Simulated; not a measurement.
```xyz
13

C    -1.6356   -0.6592   -0.4725
C    -1.2010   -1.6971   -1.3530
C    -1.0000   -3.0914   -0.9938
C    -0.1601   -0.1199   -0.0667
H    -2.1520    0.1667   -0.9665
H    -2.1403   -1.0003    0.4331
H    -0.9405   -1.4082   -2.3750
H    -1.7837   -3.6330   -1.5686
H    -1.1321   -3.3136    0.0667
H    -0.0610   -3.4947   -1.3971
H     0.4095   -0.8678    0.4861
H    -0.3861    0.7260    0.5908
H     0.4061    0.2426   -0.9267
```

Geometry: B3LYP/6-31G*.

Level of theory: isolated molecule in a Gaussian basis; Kohn-Sham density functional theory, functional PBE0.

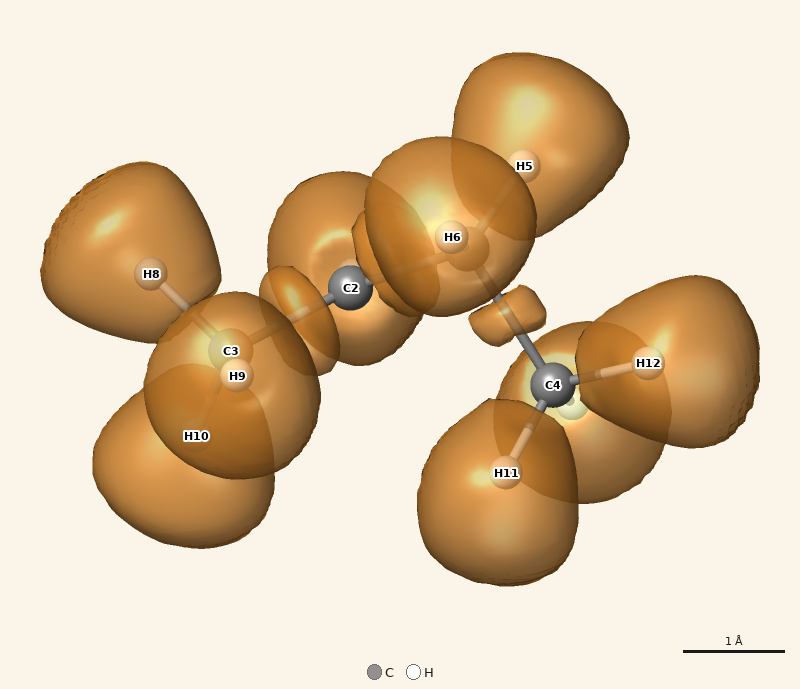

C$_{4}$H$_{9}$ (SMILES C[CH+]CC) (charge +1). Isosurface of the electron localisation function at 0.8 (orange), seen across its widest extent. Only the valence region is drawn (cores and ρ < 0.01 e/Å³ removed).

Where are the electrons localised?

Answer. The surface consists of three regions between bonded C–C atoms (shared pairs) and nine regions around hydrogen nuclei.

Values along some short contacts:
C–C (1.43 Å): the ELF peaks at about 0.95 between the atoms: localised, covalent bonding. C–H (1.09 Å): the ELF climbs to about 1 towards the hydrogen, as it does in any bond to H: an ordinary covalent bond to hydrogen.

Timing: the run behind this (13 atoms in its input) took 13 s of wall time on one thread of Arm Neoverse V1. Launch command: `dft run input.yaml --threads 1 --pin off --max-ram 2610MiB --events-out events.jsonl --progress --plain --runs-dir runs`. The host was shared, so the time is rough. The program was a development build.
